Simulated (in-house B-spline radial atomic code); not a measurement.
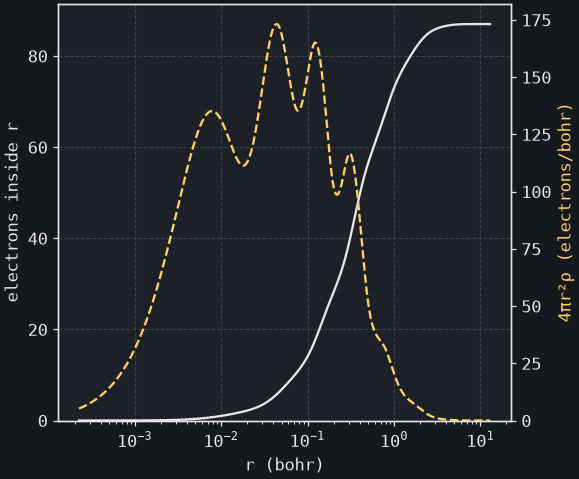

The Ac²⁺ ion in the configuration [Rn] 7s1 (high spin). All numbers are computed, not measured: scalar-relativistic (spin-free one-electron X2C) PBE, spin-polarised, spherical fractional occupations, Fermi nucleus, basis-set limit (an in-house B-spline radial code). Radial functions and radii carry no picture-change correction.

The plot shows the number of electrons inside radius r (solid) and the radial density 4πr²ρ (dashed).

Question: Describe it and give its main numbers.

Answer: The count levels off at 87 electrons. Half of them lie within 0.342 bohr, 90 % within 1.37 bohr and 99 % within 3.26 bohr. The radial density has minima at 0.018, 0.078 and 0.22 bohr, where the count stands at 2.0, 10.9 and 30.1; these part the shells that the density resolves.

Timing: a run of the calculation behind this took 0.49 s (wall time) on one thread (processor not recorded).
